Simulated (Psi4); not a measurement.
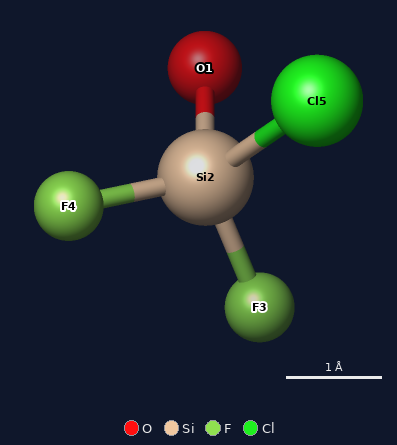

*The input geometry (ball-and-stick view, seen at a tilt; atoms are numbered from 1 in the order of the input).*

Bond lengths as drawn: Cl–Si 2.01 Å, F–Si 1.57 Å and O–Si 1.64 Å.

## Property calculation of SiClOF2 (part 1 of 2)

SiClOF2, multiplicity 2, computed with HF/cc-pVQZ, UHF (Psi4 1.11).

The geometry comes from this level: PBE0-D4/def2-TZVP.

## Input file (input.inp)
```
memory 1600 MB

molecule mol {
  0 2
  O     -0.32711159     0.09202966     3.06589166
  Si     0.13417055    -0.17423275     0.01058247
  F     -0.70789141    -2.82192802    -1.02555437
  F      2.98897981     0.14059562    -0.72546586
  Cl    -1.99385003     2.62426267    -1.40368857
  units au
  symmetry c1
}

set basis cc-pVQZ
set reference uhf
set puream true
set scf_type df
set maxiter 100

e_tot, wfn = energy('hf', return_wfn=True)
oeprop(wfn, 'DIPOLE', 'QUADRUPOLE', 'MULLIKEN_CHARGES', 'LOWDIN_CHARGES', title='HF')
```

Launched with:
```bash
psi4 -i input.inp -o input.out -n 1
```

## The program's output
```
Psi4 1.11 release

   => Loading Basis Set <=

    Name: CC-PVQZ
    Role: ORBITAL
    Keyword: BASIS

         ---------------------------------------------------------
                                   SCF
                              UHF Reference
                        1 Threads,   1525 MiB Core
         ---------------------------------------------------------

  ==> Geometry <==

    Molecular point group: c1
    Full point group: C1

    Geometry (in Bohr), charge = 0, multiplicity = 2:

       Center              X                  Y                   Z               Mass
    ------------   -----------------  -----------------  -----------------  -----------------
         O           -0.088830002056    -0.228003951231     3.348241006663    15.994914619570
         SI           0.372452137944    -0.494266361231     0.292931816663    27.976926534650
         F           -0.469609822056    -3.141961631231    -0.743205023337    18.998403162730
         F            3.227261397944    -0.179437991231    -0.443116513337    18.998403162730
         CL          -1.755568442056     2.304229058769    -1.121339223337    34.968852682000

  Running in c1 symmetry.

  Rotational constants: A =      0.13944  B =      0.08390  C =      0.08347 [cm^-1]
  Rotational constants: A =   4180.15864  B =   2515.11480  C =   2502.41949 [MHz]
  Nuclear repulsion =  309.297036903644539

  Charge       = 0
  Multiplicity = 2
  Electrons    = 57
  Nalpha       = 29
  Nbeta        = 28

  ==> Algorithm <==

  SCF Algorithm Type is DF.
  DIIS enabled.
  MOM disabled.
  Fractional occupation disabled.
  Guess Type is SAD.
  Energy threshold   = 1.00e-06
  Density threshold  = 1.00e-06
  Integral threshold = 1.00e-12

  ==> Primary Basis <==

  Basis Set: CC-PVQZ
    Blend: CC-PVQZ
    Number of shells: 79
    Number of basis functions: 283
    Number of Cartesian functions: 358
    Spherical Harmonics?: true
    Max angular momentum: 4

   => Loading Basis Set <=

    Name: (CC-PVQZ AUX)
    Role: JKFIT
    Keyword: DF_BASIS_SCF

  ==> Integral Setup <==

  DFHelper Memory: AOs need 0.369 GiB; user supplied 1.118 GiB.
  SCF_SUBTYPE=INCORE selected. In-core MEM_DF algorithm will be used.
  Using in-core AOs.

  ==> MemDFJK: Density-Fitted J/K Matrices <==

    J tasked:                   Yes
    K tasked:                   Yes
    wK tasked:                   No
    Memory [MiB]:              1144
    Algorithm:                 Core
    Schwarz Cutoff:           1E-12
    Mask sparsity (%):       5.4664
    Fitting Condition:        1E-10

   => Auxiliary Basis Set <=

  Basis Set: (CC-PVQZ AUX)
    Blend: CC-PVQZ-JKFIT
    Number of shells: 164
    Number of basis functions: 614
    Number of Cartesian functions: 808
    Spherical Harmonics?: true
    Max angular momentum: 5

  Minimum eigenvalue in the overlap matrix is 1.8605580772E-04.
  Reciprocal condition number of the overlap matrix is 3.2346738218E-05.
    Using symmetric orthogonalization.

  ==> Pre-Iterations <==

  SCF Guess: Superposition of Atomic Densities via on-the-fly atomic UHF (no occupation information).

   -------------------------
    Irrep   Nso     Nmo
   -------------------------
     A        283     283
   -------------------------
    Total     283     283
   -------------------------

  ==> Iterations <==

                           Total Energy        Delta E     RMS |[F,P]|

   @DF-UHF iter SAD: -1021.40838407466129   -1.02141e+03   0.00000e+00
   @DF-UHF iter   1: -1022.20236002699801   -7.93976e-01   2.53770e-03 ADIIS/DIIS
   @DF-UHF iter   2: -1022.27918862277659   -7.68286e-02   2.65691e-03 ADIIS/DIIS
   @DF-UHF iter   3: -1022.49105000331372   -2.11861e-01   5.19088e-04 ADIIS/DIIS
   @DF-UHF iter   4: -1022.52324873172392   -3.21987e-02   3.28521e-04 ADIIS/DIIS
   @DF-UHF iter   5: -1022.53791690834771   -1.46682e-02   1.52574e-04 ADIIS/DIIS
   @DF-UHF iter   6: -1022.54178952311270   -3.87261e-03   6.77899e-05 DIIS
   @DF-UHF iter   7: -1022.54266136134322   -8.71838e-04   4.41563e-05 DIIS
   @DF-UHF iter   8: -1022.54306480292564   -4.03442e-04   2.85309e-05 DIIS
   @DF-UHF iter   9: -1022.54331897187535   -2.54169e-04   2.20683e-05 DIIS
   @DF-UHF iter  10: -1022.54354449228151   -2.25520e-04   1.49627e-05 DIIS
   @DF-UHF iter  11: -1022.54366492560109   -1.20433e-04   6.39754e-06 DIIS
   @DF-UHF iter  12: -1022.54367566986900   -1.07443e-05   1.95306e-06 DIIS
   @DF-UHF iter  13: -1022.54367678615881   -1.11629e-06   7.28279e-07 DIIS
   @DF-UHF iter  14: -1022.54367685188254   -6.57237e-08   2.34955e-07 DIIS
  Energy and wave function converged.

  ==> Post-Iterations <==

   @Spin Contamination Metric:   6.795727968E-03
   @S^2 Expected:                7.500000000E-01
   @S^2 Observed:                7.567957280E-01
   @S   Expected:                5.000000000E-01
   @S   Observed:                5.000000000E-01

    Orbital Energies [Eh]
    ---------------------

    Alpha Occupied:

       1A   -104.870089     2A    -68.924507     3A    -26.332440
       4A    -26.332384     5A    -20.665565     6A    -10.597799
       7A     -8.064983     8A     -8.063636     9A     -8.063244
      10A     -6.257980    11A     -4.367362    12A     -4.366716
      13A     -4.366109    14A     -1.650817    15A     -1.629362
      16A     -1.418809    17A     -1.144535    18A     -0.826631
      19A     -0.761650    20A     -0.741141    21A     -0.736676
      22A     -0.708177    23A     -0.702621    24A     -0.685322
      25A     -0.662814    26A     -0.604305    27A     -0.587750
      28A     -0.512940    29A     -0.512743

    Alpha Virtual:

      30A      0.122731    31A      0.141668    32A      0.155938
      33A      0.158694    34A      0.226041    35A      0.253939
      36A      0.259037    37A      0.278634    38A      0.321624
      39A      0.337611    40A      0.344397    41A      0.379056
      42A      0.382837    43A      0.425064    44A      0.439384
      45A      0.457810    46A      0.507867    47A      0.536503
      48A      0.555915    49A      0.583559    50A      0.625177
      51A      0.626771    52A      0.638202    53A      0.671141
      54A      0.728127    55A      0.729929    56A      0.767012
      57A      0.813717    58A      0.814910    59A      0.826000
      60A      0.848631    61A      0.897322    62A      0.904202
      63A      0.911726    64A      0.928767    65A      0.933814
      66A      0.954876    67A      0.965095    68A      0.971848
      69A      0.985997    70A      1.029702    71A      1.067708
      72A      1.090336    73A      1.139016    74A      1.228090
      75A      1.289720    76A      1.313745    77A      1.368774
      78A      1.415582    79A      1.416098    80A      1.486408
      81A      1.493590    82A      1.537558    83A      1.538299
      84A      1.555863    85A      1.556550    86A      1.579064
      87A      1.583232    88A      1.597304    89A      1.658480
      90A      1.670440    91A      1.675188    92A      1.730902
      93A      1.767416    94A      1.769553    95A      1.806211
      96A      1.828185    97A      1.914330    98A      1.946438
      99A      1.972339   100A      1.983014   101A      2.003200
     102A      2.070843   103A      2.076946   104A      2.102560
     105A      2.146566   106A      2.159467   107A      2.198722
     108A      2.231095   109A      2.298373   110A      2.384036
     111A      2.396994   112A      2.427162   113A      2.430581
     114A      2.445570   115A      2.458133   116A      2.469583
     117A      2.523846   118A      2.553321   119A      2.590142
     120A      2.613882   121A      2.641600   122A      2.680371
     123A      2.766913   124A      2.773148   125A      2.804694
     126A      2.840717   127A      2.904879   128A      2.907469
     129A      2.972321   130A      3.020869   131A      3.090466
     132A      3.104893   133A      3.215593   134A      3.393986
     135A      3.431996   136A      3.438284   137A      3.648429
     138A      3.666645   139A      3.682916   140A      3.684521
     141A      3.804165   142A      3.812079   143A      3.883632
     144A      3.904881   145A      3.908440   146A      3.929216
     147A      3.984563   148A      4.011112   149A      4.031690
     150A      4.096297   151A      4.115065   152A      4.128947
     153A      4.136243   154A      4.149851   155A      4.165905
     156A      4.197255   157A      4.205652   158A      4.243402
     159A      4.287785   160A      4.302845   161A      4.333059
     162A      4.349540   163A      4.397477   164A      4.421395
     165A      4.469088   166A      4.524740   167A      4.553141
     168A      4.570924   169A      4.607255   170A      4.618052
     171A      4.632145   172A      4.676100   173A      4.766488
     174A      4.780747   175A      4.800832   176A      4.809527
     177A      4.859270   178A      4.876134   179A      4.895376
     180A      4.907620   181A      5.046840   182A      5.084439
     183A      5.122116   184A      5.157188   185A      5.182510
     186A      5.269487   187A      5.346682   188A      5.510548
     189A      5.566590   190A      5.621450   191A      5.630892
     192A      5.649334   193A      5.704299   194A      5.723217
     195A      6.099220   196A      6.139557   197A      6.182045
     198A      6.209155   199A      6.233308   200A      6.279707
     201A      6.326989   202A      6.345181   203A      6.876443
     204A      8.305980   205A      8.353599   206A      8.610091
     207A      9.248196   208A      9.249207   209A      9.282083
     210A      9.295543   211A      9.371136   212A      9.408230
     213A      9.441381   214A      9.463128   215A      9.518152
     216A     10.531725   217A     10.573121   218A     11.174926
     219A     11.389426   220A     11.428493   221A     11.456715
     222A     11.632517   223A     11.633377   224A     11.861690
     225A     11.881015   226A     11.914737   227A     11.924536
     228A     11.925501   229A     11.928960   230A     11.929033
     231A     11.930596   232A     11.939669   233A     11.940051
     234A     11.953227   235A     11.963259   236A     11.981747
     237A     11.998978   238A     12.008846   239A     12.020111
     240A     12.044497   241A     12.048644   242A     12.095287
     243A     12.190341   244A     12.561494   245A     12.565576
     246A     12.704219   247A     12.835508   248A     12.862641
     249A     13.181593   250A     13.234153   251A     13.237721
     252A     13.246739   253A     13.259129   254A     14.301263
     255A     14.442980   256A     15.213835   257A     15.235014
     258A     15.238962   259A     15.254108   260A     15.315785
     261A     15.379161   262A     15.458059   263A     15.468522
     264A     15.540216   265A     15.640246   266A     15.649944
     267A     15.682802   268A     15.792693   269A     16.070187
     270A     16.565091   271A     16.580884   272A     16.616461
     273A     16.657750   274A     16.873476   275A     16.936450
     276A     16.937383   277A     16.994733   278A     17.003254
     279A     17.053398   280A     23.959605   281A     41.576700
     282A     54.162484   283A     54.206339

    Beta Occupied:
```

The Psi4 run behind this (5 atoms in its input) took 9.3 s (wall time) on one thread of Intel Xeon 6975P-C (Granite Rapids). The host was shared with other jobs, which can slow a run.
